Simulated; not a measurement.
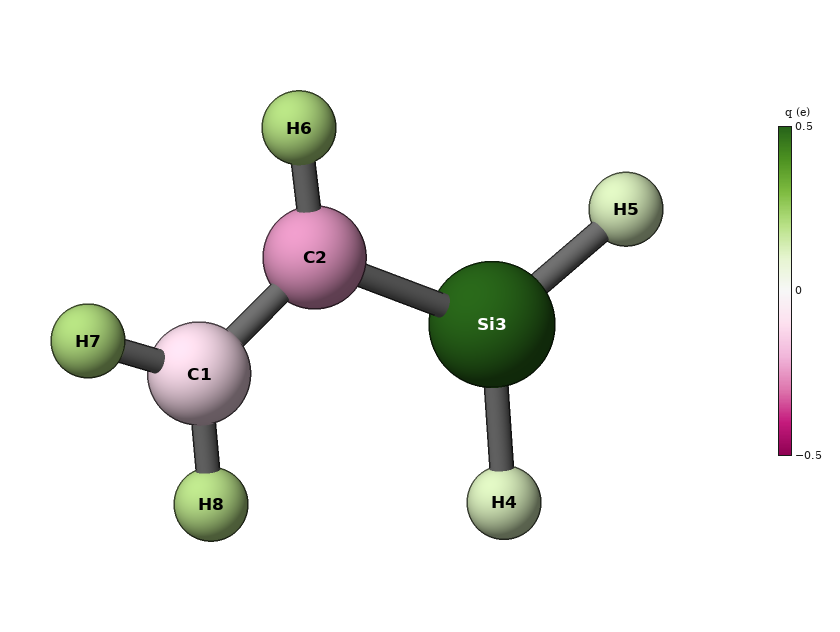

Atoms are coloured by their Mulliken charges. The species has charge +1 and is a spin singlet. The geometry was computed by an optimisation with PBE0-D4/def2-TZVP. No frequency run is at hand to confirm it as a minimum. Properties computed with RKS PBE0-D4/def2-TZVP.

List the Mulliken charges.

| atom | value (e) |
| --- | --- |
| C1 | −0.10 |
| C2 | −0.25 |
| Si3 | 0.50 |
| H4 | 0.12 |
| H5 | 0.12 |
| H6 | 0.21 |
| H7 | 0.21 |
| H8 | 0.19 |

Mulliken values depend strongly on the basis set and can even reverse the polarity of a bond.

The PBE0-D4/def2-TZVP run behind this (8 atoms in its input) took 11 s of wall time on 2 threads of Arm Neoverse V2. The host was shared, so the time is rough. The program was a development build.
